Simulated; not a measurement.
# YCl: what a guessed cell relaxes into, part 3 of 4

The task: take a trial cell of YCl to zero force and stress.

DFT PBE, scalar-relativistic, plane waves, PAW. The steps go on from the part before.

### 4 Full relaxation

The end of the coarse run is the new start.

File input.yaml:

```yaml
crystal:
  lattice:
    - [3.745896352, 2.882e-07, 0.0]
    - [-1.8729484256, 3.2440412567, 0.0]
    - [0.0, 0.0, 36.0981712]
  atoms:
    - { symbol: "Y", position: [0.6666666667, 0.3333333333, 0.2515150439] }
    - { symbol: "Y", position: [0.3333333333, 0.6666666667, 0.3302318785] }
    - { symbol: Cl, position: [0.0, 0.0, 0.2030806545] }
    - { symbol: Cl, position: [0.0, 0.0, 0.3786662679] }
  periodic: [true, true, false]
basis:
  ecutwfc: 420
kpoints:
  mp_grid: { grid: [12, 12, 1] }
hamiltonian:
  xc: pbe
scf:
  occupations: { method: gaussian, width: 0.1 }
output:
  forces: true
  stress: true
  eigenvalues: true
  write_density: true
  write_potential: true
  elf: true
  volumetric_format: npy
relax:
  adjacent_minimum: "off"
  f_tol: 0.01
  max_steps: 80
  cell: { stress_2d_tol: 0.02 }
```

Launch:

```sh
> dft run input.yaml --threads 1 --pin off --max-ram 2048MiB --backend cpu --events-out ev --progress --plain --runs-dir out
```

What it wrote:

```text
Warning: RAYON_NUM_THREADS=1 ignored (pool sized by the plan → 1); use --threads N
Engine: dft, x86_64-unknown-linux-gnu
Pseudopotentials: kind: paw
Pseudopotential: Y, paw, valence charge 11, recommended cutoff 420 eV (normal), Y.paw
Pseudopotential: Cl, paw, valence charge 7, recommended cutoff 420 eV (normal), Cl.paw
Functional definition: PBE
  parameter kappa = 0.804
  parameter beta = 0.06672455060314922
  exchange = pbe_x(kappa = kappa, mu = beta*pi^2/3)
  correlation = pbe_c(beta = beta)
Crystal: 4 atoms, lattice volume = 438.659 Å³
Basis set: ecut = 420 eV, 8653 PW (Γ), exchange–correlation on 54×54×486 points (8 copies of the dense FFT grid, shifted against one another)
Bands: 22, of which v1, the nominal top of the filled ones, is band 18 counted from 1 (17 counted from 0)
Symmetry: 12 space group operations
Space group: P-3m1 (ITA 164), of the structure as read, at distance tolerance 7.6e-5 Å
k-points: 19 of 144
Non-local potential: Y, projectors of the file, l = 0: 3, l = 1: 2, l = 2: 2, l = 3: 1
Non-local potential: Cl, projectors of the file, l = 0: 2, l = 1: 2, l = 2: 2
PAW form: soft (Blöchl's): semilocal exchange-correlation on the pseudo side does not see the compensation charge
PAW one-centre angular grid: Y, 590 points (default); XC on 64 Gauss nodes
PAW one-centre angular grid: Cl, 110 points (default); XC on 64 Gauss nodes
Initial density: superposition of atomic densities (neutral atoms: chi_scale 0, normalization atom), corrected by the library's trained network
Initial wavefunctions: pseudopotential atomic-orbital guess
Functional: x = pbe(κ = 0.804, μ = 0.2195149727645171), c = pbe(β = 0.06672455060314922)
SCF iter   1: F=—  HF=-9862.244865 eV  |F-HF|=—  |Δ(HF+E_count)|=         —  Δρ=1.16e-3  dr2=2.25e-2  ethr=1.77e-3  ⟨swp⟩=9.4  Hψ=2794  notcnv=0
preconditioner: auto → LDOS  [metal: Δε(μ)=0.036 eV  Ē_g=5.587 eV  σ=0.100 eV  W_gap=0.20  n_scr=20 (ndim 8)  ℏωp=7.1 eV  f_vac=0.728  D(μ)=9.39/eV (n_scr^D=52)  β→1.0]
SCF iter   2: F=—  HF=-9862.245022 eV  |F-HF|=—  |Δ(HF+E_count)|=   1.57e-4  Δρ=6.59e-4  dr2=4.07e-3  ethr=6.24e-5  ⟨swp⟩=3.4  Hψ=963  notcnv=0
SCF iter   3: F=—  HF=-9862.244460 eV  |F-HF|=—  |Δ(HF+E_count)|=   5.62e-4  Δρ=4.15e-4  dr2=1.80e-3  ethr=1.13e-5  ⟨swp⟩=2.8  Hψ=769  notcnv=0
SCF iter   4: F=—  HF=-9862.244236 eV  |F-HF|=—  |Δ(HF+E_count)|=   2.24e-4  Δρ=1.19e-4  dr2=2.77e-4  ethr=5.01e-6  ⟨swp⟩=2.7  Hψ=627  notcnv=0
SCF iter   5: F=—  HF=-9862.244242 eV  |F-HF|=—  |Δ(HF+E_count)|=   6.20e-6  Δρ=4.44e-5  dr2=3.70e-5  ethr=7.70e-7  ⟨swp⟩=2.8  Hψ=728  notcnv=0
SCF iter   6: F=—  HF=-9862.244427 eV  |F-HF|=—  |Δ(HF+E_count)|=   1.85e-4  Δρ=2.22e-5  dr2=2.48e-6  ethr=1.03e-7  ⟨swp⟩=3.2  Hψ=838  notcnv=0
SCF iter   7: F=—  HF=-9862.244429 eV  |F-HF|=—  |Δ(HF+E_count)|=   1.77e-6  Δρ=9.42e-6  dr2=3.82e-7  ethr=6.89e-9  ⟨swp⟩=2.9  Hψ=856  notcnv=0
SCF iter   8: F=-9862.244430 eV  HF=-9862.244430 eV  |F-HF|=2.61e-7  |Δ(HF+E_count)|=   1.24e-6  Δρ=3.38e-6  dr2=4.91e-8  ethr=2.78e-10  ⟨swp⟩=19.7  Hψ=4625  notcnv=0
SCF 1 converged in 8 iterations: F = -9862.244430 eV  dr2 = 4.91e-8
relax step   1: F+E_penalty+E_count = -9862.24443023 eV  Δ(F+E_penalty+E_count) = +0.000e0 eV  max|allowed force component| = 8.927e-3 eV/Å  Δτ_max = 0.0000 Å  P = -0.044 N/m  Ω = 438.659 Å³  fix = [c, alpha, beta]  reactions: c -0.000 N/m  (8 SCF iters, dr2 threshold 1.00e-7 eV, accepted)
Crystal: 4 atoms, lattice volume = 437.993 Å³
Basis set: ecut = 420 eV, 8629 PW (Γ), exchange–correlation on 54×54×486 points (8 copies of the dense FFT grid, shifted against one another)
Initial density: handed on by an earlier stage of this run
Initial wavefunctions: those handed on with the density
iter 1 solved again at ethr=1.20e-5 eV; its pass at ethr=3.10e-3 eV (dr2=4.33e-3 eV) is discarded
SCF iter   1: F=—  HF=-9862.238692 eV  |F-HF|=—  |Δ(HF+E_count)|=         —  Δρ=8.39e-4  dr2=4.43e-3  ethr=1.20e-5  ⟨swp⟩=3.1  Hψ=3224  notcnv=0
preconditioner: auto → LDOS  [metal: Δε(μ)=0.039 eV  Ē_g=5.548 eV  σ=0.100 eV  W_gap=0.21  n_scr=20 (ndim 8)  ℏωp=7.1 eV  f_vac=0.726  D(μ)=9.33/eV (n_scr^D=40)  β→1.0]
SCF iter   2: F=—  HF=-9862.238133 eV  |F-HF|=—  |Δ(HF+E_count)|=   5.59e-4  Δρ=2.31e-4  dr2=3.60e-4  ethr=1.20e-5  ⟨swp⟩=2.4  Hψ=656  notcnv=0
SCF iter   3: F=—  HF=-9862.238267 eV  |F-HF|=—  |Δ(HF+E_count)|=   1.34e-4  Δρ=1.24e-4  dr2=1.63e-4  ethr=1.00e-6  ⟨swp⟩=3.0  Hψ=831  notcnv=0
SCF iter   4: F=—  HF=-9862.238267 eV  |F-HF|=—  |Δ(HF+E_count)|=   9.98e-8  Δρ=4.82e-5  dr2=2.51e-5  ethr=4.53e-7  ⟨swp⟩=2.7  Hψ=655  notcnv=0
SCF iter   5: F=—  HF=-9862.238282 eV  |F-HF|=—  |Δ(HF+E_count)|=   1.47e-5  Δρ=2.51e-5  dr2=5.26e-6  ethr=6.96e-8  ⟨swp⟩=3.2  Hψ=780  notcnv=0
SCF iter   6: F=—  HF=-9862.238275 eV  |F-HF|=—  |Δ(HF+E_count)|=   6.82e-6  Δρ=1.10e-5  dr2=7.64e-7  ethr=1.46e-8  ⟨swp⟩=2.7  Hψ=714  notcnv=0
SCF iter   7: F=—  HF=-9862.238462 eV  |F-HF|=—  |Δ(HF+E_count)|=   1.88e-4  Δρ=4.25e-6  dr2=8.73e-8  ethr=2.12e-9  ⟨swp⟩=3.3  Hψ=892  notcnv=0
SCF iter   8: F=—  HF=-9862.238463 eV  |F-HF|=—  |Δ(HF+E_count)|=   3.46e-7  Δρ=1.62e-6  dr2=8.43e-9  ethr=2.42e-10  ⟨swp⟩=3.1  Hψ=835  notcnv=0
SCF iter   9: F=-9862.238463 eV  HF=-9862.238463 eV  |F-HF|=7.91e-9  |Δ(HF+E_count)|=   8.77e-8  Δρ=5.11e-7  dr2=1.55e-9  ethr=5.07e-12  ⟨swp⟩=15.8  Hψ=3975  notcnv=0
SCF 2 converged in 9 iterations: F = -9862.238463 eV  dr2 = 1.55e-9
relax step   2: F+E_penalty+E_count = -9862.23846281 eV  Δ(F+E_penalty+E_count) = +5.967e-3 eV  max|allowed force component| = 1.927e-1 eV/Å  Δτ_max = 0.0366 Å  P = -0.142 N/m  Ω = 437.993 Å³  energy of the carried Pulay correction = +2.982e-6 eV  fix = [c, alpha, beta]  (9 SCF iters, dr2 threshold 1.82e-9 eV, rejected (line search))
Crystal: 4 atoms, lattice volume = 438.101 Å³
iter 1 solved again at ethr=6.98e-6 eV; its pass at ethr=3.10e-3 eV (dr2=2.51e-3 eV) is discarded
SCF iter   1: F=—  HF=-9862.244496 eV  |F-HF|=—  |Δ(HF+E_count)|=         —  Δρ=7.07e-4  dr2=2.66e-3  ethr=6.98e-6  ⟨swp⟩=3.2  Hψ=3216  notcnv=0
preconditioner: auto → LDOS  [metal: Δε(μ)=0.030 eV  Ē_g=5.499 eV  σ=0.100 eV  W_gap=0.17  n_scr=20 (ndim 8)  ℏωp=7.1 eV  f_vac=0.728  D(μ)=9.88/eV (n_scr^D=64)  β→1.0]
SCF iter   2: F=—  HF=-9862.244193 eV  |F-HF|=—  |Δ(HF+E_count)|=   3.03e-4  Δρ=1.89e-4  dr2=2.18e-4  ethr=6.98e-6  ⟨swp⟩=2.4  Hψ=666  notcnv=0
SCF iter   3: F=—  HF=-9862.244301 eV  |F-HF|=—  |Δ(HF+E_count)|=   1.08e-4  Δρ=1.00e-4  dr2=9.36e-5  ethr=6.04e-7  ⟨swp⟩=3.2  Hψ=895  notcnv=0
SCF iter   4: F=—  HF=-9862.244317 eV  |F-HF|=—  |Δ(HF+E_count)|=   1.64e-5  Δρ=3.90e-5  dr2=1.49e-5  ethr=2.60e-7  ⟨swp⟩=2.5  Hψ=623  notcnv=0
SCF iter   5: F=—  HF=-9862.244321 eV  |F-HF|=—  |Δ(HF+E_count)|=   3.92e-6  Δρ=1.92e-5  dr2=3.29e-6  ethr=4.15e-8  ⟨swp⟩=3.3  Hψ=823  notcnv=0
SCF iter   6: F=—  HF=-9862.244510 eV  |F-HF|=—  |Δ(HF+E_count)|=   1.88e-4  Δρ=8.52e-6  dr2=5.38e-7  ethr=9.13e-9  ⟨swp⟩=2.5  Hψ=667  notcnv=0
SCF iter   7: F=—  HF=-9862.244510 eV  |F-HF|=—  |Δ(HF+E_count)|=   3.42e-7  Δρ=3.42e-6  dr2=7.07e-8  ethr=1.49e-9  ⟨swp⟩=2.9  Hψ=757  notcnv=0
SCF iter   8: F=—  HF=-9862.244510 eV  |F-HF|=—  |Δ(HF+E_count)|=   2.62e-7  Δρ=1.31e-6  dr2=5.91e-9  ethr=1.97e-10  ⟨swp⟩=3.5  Hψ=876  notcnv=0
SCF iter   9: F=—  HF=-9862.244510 eV  |F-HF|=—  |Δ(HF+E_count)|=   5.80e-8  Δρ=4.33e-7  dr2=9.50e-10  ethr=1.64e-11  ⟨swp⟩=2.5  Hψ=780  notcnv=0
SCF iter  10: F=—  HF=-9862.244510 eV  |F-HF|=—  |Δ(HF+E_count)|=   7.40e-9  Δρ=1.41e-7  dr2=8.15e-11  ethr=2.64e-12  ⟨swp⟩=3.1  Hψ=819  notcnv=0
SCF iter  11: F=—  HF=-9862.244510 eV  |F-HF|=—  |Δ(HF+E_count)|=   1.43e-9  Δρ=4.14e-8  dr2=4.24e-12  ethr=1.00e-12  ⟨swp⟩=2.0  Hψ=583  notcnv=0
SCF iter  12: F=-9862.244510 eV  HF=-9862.244510 eV  |F-HF|=2.00e-11  |Δ(HF+E_count)|=  3.42e-10  Δρ=1.14e-8  dr2=4.97e-13  ethr=1.00e-12  ⟨swp⟩=11.4  Hψ=2715  notcnv=0
SCF 3 converged in 12 iterations: F = -9862.244510 eV  dr2 = 4.97e-13
relax step   3: F+E_penalty+E_count = -9862.24451036 eV  Δ(F+E_penalty+E_count) = -8.013e-5 eV  max|allowed force component| = 9.902e-3 eV/Å  Δτ_max = 0.0071 Å  P = -0.057 N/m  Ω = 438.101 Å³  energy of the carried Pulay correction = +2.498e-6 eV  fix = [c, alpha, beta]  reactions: c -0.000 N/m  (12 SCF iters, accepted)
Crystal: 4 atoms, lattice volume = 437.924 Å³
iter 1 solved again at ethr=4.84e-8 eV; its pass at ethr=3.10e-3 eV (dr2=1.74e-5 eV) is discarded
SCF iter   1: F=—  HF=-9862.244349 eV  |F-HF|=—  |Δ(HF+E_count)|=         —  Δρ=2.73e-5  dr2=1.79e-5  ethr=4.84e-8  ⟨swp⟩=3.3  Hψ=3268  notcnv=0
preconditioner: auto → LDOS  [metal: Δε(μ)=0.032 eV  Ē_g=5.521 eV  σ=0.100 eV  W_gap=0.18  n_scr=20 (ndim 8)  ℏωp=7.1 eV  f_vac=0.728  D(μ)=9.74/eV (n_scr^D=52)  β→1.0]
SCF iter   2: F=—  HF=-9862.244351 eV  |F-HF|=—  |Δ(HF+E_count)|=   2.48e-6  Δρ=2.13e-5  dr2=3.54e-6  ethr=4.84e-8  ⟨swp⟩=2.3  Hψ=583  notcnv=0
SCF iter   3: F=—  HF=-9862.244536 eV  |F-HF|=—  |Δ(HF+E_count)|=   1.84e-4  Δρ=8.50e-6  dr2=1.53e-6  ethr=9.84e-9  ⟨swp⟩=2.8  Hψ=668  notcnv=0
SCF iter   4: F=—  HF=-9862.244536 eV  |F-HF|=—  |Δ(HF+E_count)|=   1.17e-8  Δρ=4.27e-6  dr2=4.62e-7  ethr=4.25e-9  ⟨swp⟩=2.5  Hψ=592  notcnv=0
SCF iter   5: F=—  HF=-9862.244536 eV  |F-HF|=—  |Δ(HF+E_count)|=   2.06e-9  Δρ=1.59e-6  dr2=3.09e-8  ethr=1.28e-9  ⟨swp⟩=2.8  Hψ=726  notcnv=0
SCF iter   6: F=-9862.244536 eV  HF=-9862.244536 eV  |F-HF|=3.60e-8  |Δ(HF+E_count)|=   4.18e-8  Δρ=6.72e-7  dr2=1.59e-9  ethr=8.47e-12  ⟨swp⟩=10.7  Hψ=4016  notcnv=0
SCF 4 converged in 6 iterations: F = -9862.244536 eV  dr2 = 1.59e-9
relax step   4: F+E_penalty+E_count = -9862.24453559 eV  Δ(F+E_penalty+E_count) = -2.524e-5 eV  max|allowed force component| = 2.313e-3 eV/Å  Δτ_max = 0.0010 Å  P = -0.025 N/m  Ω = 437.924 Å³  energy of the carried Pulay correction = +3.289e-6 eV  fix = [c, alpha, beta]  reactions: c -0.000 N/m  (6 SCF iters, dr2 threshold 3.05e-9 eV, accepted)
Crystal: 4 atoms, lattice volume = 437.703 Å³
Basis set: ecut = 420 eV, 8617 PW (Γ), exchange–correlation on 54×54×486 points (8 copies of the dense FFT grid, shifted against one another)
iter 1 solved again at ethr=5.30e-9 eV; its pass at ethr=3.10e-3 eV (dr2=1.91e-6 eV) is discarded
SCF iter   1: F=—  HF=-9862.244537 eV  |F-HF|=—  |Δ(HF+E_count)|=         —  Δρ=1.11e-5  dr2=1.79e-6  ethr=5.30e-9  ⟨swp⟩=4.2  Hψ=3637  notcnv=0
preconditioner: auto → LDOS  [metal: Δε(μ)=0.032 eV  Ē_g=5.524 eV  σ=0.100 eV  W_gap=0.18  n_scr=20 (ndim 8)  ℏωp=7.1 eV  f_vac=0.728  D(μ)=9.71/eV (n_scr^D=52)  β→1.0]
SCF iter   2: F=—  HF=-9862.244541 eV  |F-HF|=—  |Δ(HF+E_count)|=   3.92e-6  Δρ=9.18e-6  dr2=6.33e-7  ethr=4.96e-9  ⟨swp⟩=2.2  Hψ=605  notcnv=0
SCF iter   3: F=—  HF=-9862.244542 eV  |F-HF|=—  |Δ(HF+E_count)|=   3.13e-7  Δρ=2.00e-6  dr2=4.50e-8  ethr=1.76e-9  ⟨swp⟩=2.8  Hψ=654  notcnv=0
SCF iter   4: F=—  HF=-9862.244542 eV  |F-HF|=—  |Δ(HF+E_count)|=   4.86e-8  Δρ=7.97e-7  dr2=8.10e-9  ethr=1.25e-10  ⟨swp⟩=2.6  Hψ=651  notcnv=0
SCF iter   5: F=—  HF=-9862.244542 eV  |F-HF|=—  |Δ(HF+E_count)|=   1.61e-8  Δρ=3.78e-7  dr2=1.40e-9  ethr=2.25e-11  ⟨swp⟩=3.4  Hψ=852  notcnv=0
SCF iter   6: F=-9862.244542 eV  HF=-9862.244542 eV  |F-HF|=3.23e-9  |Δ(HF+E_count)|=   8.21e-9  Δρ=1.38e-7  dr2=1.85e-10  ethr=1.62e-12  ⟨swp⟩=10.7  Hψ=3165  notcnv=0
SCF 5 converged in 6 iterations: F = -9862.244542 eV  dr2 = 1.85e-10
relax step   5: F+E_penalty+E_count = -9862.24454166 eV  Δ(F+E_penalty+E_count) = -6.069e-6 eV  max|allowed force component| = 1.347e-4 eV/Å  Δτ_max = 0.0001 Å  P = -0.002 N/m  Ω = 437.703 Å³  energy of the carried Pulay correction = +4.279e-6 eV  fix = [c, alpha, beta]  reactions: c -0.000 N/m  (6 SCF iters, dr2 threshold 5.84e-10 eV, accepted)
Initial wavefunctions: pseudopotential atomic-orbital guess (no wavefunctions were taken with the density)
iter 1 solved again at ethr=8.21e-8 eV; its pass at ethr=3.10e-3 eV (dr2=2.96e-5 eV) is discarded
SCF iter   1: F=—  HF=-9862.244345 eV  |F-HF|=—  |Δ(HF+E_count)|=         —  Δρ=5.81e-7  dr2=1.21e-9  ethr=8.21e-8  ⟨swp⟩=6.9  Hψ=4812  notcnv=0
eigensolver tolerance schedule: the retry pair's looser diagonalisation over-reported the residual by 24370.62 of it (diagonalisation noise at 1.82 of the residual, at the tolerance the schedule requests for it); recorded, not acted on — ethr = c·dr2/N_el stays at c = 1.0e-1
SCF iter   2: F=—  HF=-9862.244537 eV  |F-HF|=—  |Δ(HF+E_count)|=   1.92e-4  Δρ=5.27e-7  dr2=3.03e-9  ethr=3.37e-12  ⟨swp⟩=6.1  Hψ=1797  notcnv=0
SCF iter   3: F=—  HF=-9862.244537 eV  |F-HF|=—  |Δ(HF+E_count)|=   1.75e-9  Δρ=1.96e-7  dr2=5.29e-10  ethr=3.37e-12  ⟨swp⟩=2.1  Hψ=550  notcnv=0
SCF iter   4: F=—  HF=-9862.244537 eV  |F-HF|=—  |Δ(HF+E_count)|=  5.28e-11  Δρ=1.29e-7  dr2=3.10e-10  ethr=1.47e-12  ⟨swp⟩=1.6  Hψ=458  notcnv=0
SCF iter   5: F=—  HF=-9862.244537 eV  |F-HF|=—  |Δ(HF+E_count)|=  9.09e-11  Δρ=5.15e-8  dr2=4.10e-11  ethr=1.00e-12  ⟨swp⟩=2.3  Hψ=572  notcnv=0
SCF iter   6: F=-9862.244537 eV  HF=-9862.244537 eV  |F-HF|=1.26e-10  |Δ(HF+E_count)|=  2.31e-10  Δρ=2.09e-8  dr2=1.64e-12  ethr=1.00e-12  ⟨swp⟩=12.5  Hψ=3250  notcnv=0
SCF 6 converged in 6 iterations: F = -9862.244537 eV  dr2 = 1.64e-12
relax step   6: F+E_penalty+E_count = -9862.24453675 eV  Δ(F+E_penalty+E_count) = +4.915e-6 eV  max|allowed force component| = 1.380e-4 eV/Å  Δτ_max = 0.0000 Å  P = -0.002 N/m  Ω = 437.703 Å³  fix = [c, alpha, beta]  reactions: c -0.000 N/m  stress off target by 2.23e-3 N/m on what of the cell is left free  SCF on the basis re-selected at this cell (its energy is not comparable with the rows above)  (6 SCF iters)
basis re-selected at this cell: Δ(F+E_penalty+E_count) = +4.915e-6 eV, ΔP = -0.000 N/m vs the last step (what re-selecting the basis moved, of the pressure what is left beyond the Pulay correction that the steps carried, after the strain that the cell walked since its last selection, with what the two solves' SCF thresholds leave and, on support functions, any second-order correction that the steps lacked; it is no measure of the basis error at this ecutwfc). This SCF's stress stands 2.23e-3 N/m from its target on what of the cell is left free (relax.cell.stress_2d_tol is 2.00e-2 N/m) and its largest allowed force component is 1.38e-4 eV/Å (relax.f_tol is 1.00e-2 eV/Å): within both
SCF converged after 6 iterations
Free energy (F): -9862.244537 eV
Harris-Foulkes:  -9862.244537 eV  (|F-HF|=1.26e-10)
Internal energy: -9862.196005 eV  (E = F + TS)
E sigma→0 (E₀):  -9862.220271 eV
Entropy (-TS):   -0.048532 eV (-12.133 meV/atom)
Fermi energy:    -4.698832 eV
--- Per-component energies (eV) ---
  E_band       = -740.017673
  E_kinetic    = 931.329290
  E_local      = -63010.624220  (includes V_loc(G=0)·N_el)
  E_nonlocal   = 156.215409
  E_hartree    = 30962.493789
  E_xc         = -560.805926
  E_vxc        = -641.985938  (∫ρ·V_xc dr)
  E_paw        = -6969.099574  (= ΣΔE_a)
  E_vpaw       = -99.939997  (= ΣTr[D̂ρ^β])
  E_aug_tail   = 0.000187  (compensation charges beyond the density's cutoff)
  E_ewald      = 28628.295040
  E_smearing   = -0.048532  (= −TS)
  E_closure    = 0.000000  (closes the sum)
  Σ components = -9862.244537   (vs F -9862.244537, Δ=0.00e0)
--- Forces (eV/Å), atoms counted from 1 ---
  atom   1  Y      0.00000000     0.00000000     0.00013804
  atom   2  Y     -0.00000000    -0.00000000    -0.00013804
  atom   3  Cl     0.00000000    -0.00000000    -0.00005188
  atom   4  Cl    -0.00000000     0.00000000     0.00005188
  max |Σ_I F_I| component: 2.31e-17 eV/Å
--- 2D stress c σ (N/m, compression-positive) ---
       -0.002234      -0.000000      -0.000000
        0.000000      -0.002234       0.000000
       -0.000000       0.000000      -0.000000
  P = ½ c Tr σ = -0.0022 N/m
--- Band table (eV; the first three rows and the last of 19) ---
  k-point 0: bands = ["-47.6098", "-47.5780", "-27.7627", "-27.5104", "-27.4707", "-27.4707", "-27.4283", "-27.4283", "-21.1015", "-21.0841", "-10.1328", "-9.9062", "-8.7216", "-8.7216", "-8.6994", "-8.6994", "-6.6820", "-4.9327", "-2.9393", "-2.9393", "-2.9190", "-2.4267"]
  k-point 1: bands = ["-47.6075", "-47.5767", "-27.7535", "-27.5358", "-27.4767", "-27.4667", "-27.4507", "-27.4319", "-21.0839", "-21.0690", "-10.0702", "-9.8642", "-8.8677", "-8.8520", "-8.7423", "-8.7197", "-6.5938", "-4.8912", "-3.1651", "-2.8872", "-2.8633", "-2.4804"]
  k-point 2: bands = ["-47.6014", "-47.5733", "-27.7286", "-27.5951", "-27.5173", "-27.4927", "-27.4588", "-27.4422", "-21.0364", "-21.0278", "-9.9077", "-9.7581", "-9.2499", "-9.1781", "-8.7987", "-8.7764", "-6.4046", "-4.8155", "-3.6253", "-2.8696", "-2.7308", "-2.4526"]
  k-point 18: bands = ["-47.5645", "-47.5645", "-27.7443", "-27.6948", "-27.6948", "-27.6580", "-27.4979", "-27.4979", "-20.8244", "-20.8210", "-9.9529", "-9.9529", "-9.7033", "-9.7033", "-9.3562", "-9.3374", "-5.0567", "-4.7123", "-4.7123", "-2.3165", "-2.3165", "-1.8834"]
--- Relaxed structure (5 steps of the walk, 4 accepted, 1 SCFs on fresh bases) ---
  F+E_penalty+E_count = -9862.24453675 eV   max|allowed force component| = 1.380e-4 eV/Å   (the final SCF, on the basis selected at the relaxed cell)
  cell:  # Å, volume = 437.7033 Å³
    - [3.741812429869714, 2.878924130738017e-7, -2.4867645577750006e-82]
    - [-1.8709064642570001, 3.240504476517344, 1.295518962892469e-82]
    - [-2.396426501752763e-81, 5.8015072286428055e-83, 36.0981712]
  atoms:
    - { symbol: Y, position: [0.6666666666666667, 0.3333333333333333, 0.2514427331762344] }
    - { symbol: Y, position: [0.3333333333333333, 0.6666666666666669, 0.3303041892237656] }
    - { symbol: Cl, position: [-3.537616840889989e-20, -7.075234624645532e-20, 0.20290884267184783] }
    - { symbol: Cl, position: [3.537616840890041e-20, 7.075234624645542e-20, 0.37883807972815214] }
```

It took 1.7 min on 1 thread of Intel Xeon Platinum 8259CL at 2.50GHz (Skylake/Cascade Lake), shared host; peak memory 0.71 GiB.

Step by step:

```
step  energy from step 1 (eV/cell)  largest force component (eV/Å)  area (Å²)
   1                        0.0000                          0.0089     12.152
   2                        0.0060                          0.1927     12.133
   3                       -0.0001                          0.0099     12.136
   4                       -0.0001                          0.0023     12.131
   5                       -0.0001                          0.0001     12.125
   6                       -0.0001                          0.0001     12.125
```

Step 1 is the start. The plane-wave basis is chosen anew at step 6, where the geometry repeats and the energy can jump. Not accepted: step 2.

```
                                                before           after
                                 a (Å)           3.746           3.742
                                 b (Å)           3.746           3.742
                                 γ (°)           120.0           120.0
                        area (Å²/atom)            3.04            3.03
thickness between outermost nuclei (Å)            6.34            6.35
                 shortest distance (Å)           2.781           2.781
                           layer group  p-3m1 (No. 72)  p-3m1 (No. 72)
```

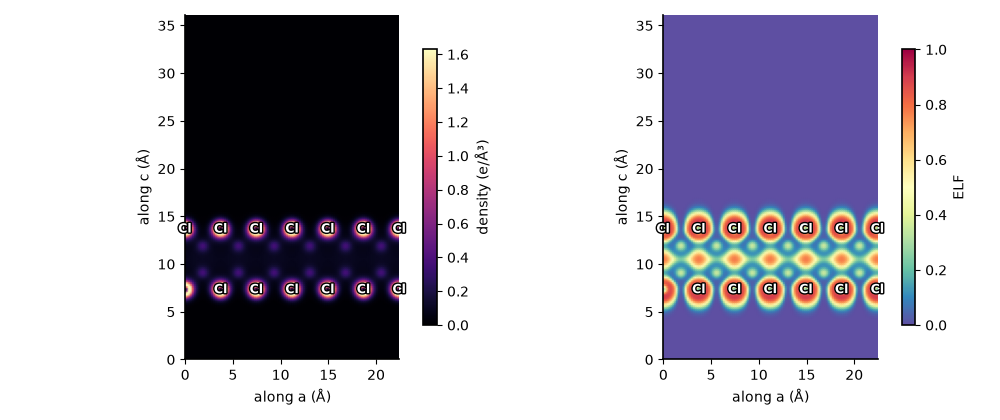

Density (left) and ELF (right) in a lattice plane of the grid's cell (edges 3.74 and 36.10 Å, at 0.000 of the third edge), which holds Cl. Only atoms in the plane are labelled; the density scale stops at 1.63 e/Å³. Both are smooth fields of the valence electrons: close to the nuclei they are not physical.

The highest ELF values outside the cores: 0.90 beside Cl, off the lines to its neighbours, 0.7 Å from Cl; 0.90 in the shell around Cl, 0.8 Å from Cl; 0.88 between the atoms, 2.2 Å from Y.

(Continued in part 4 of 4.)
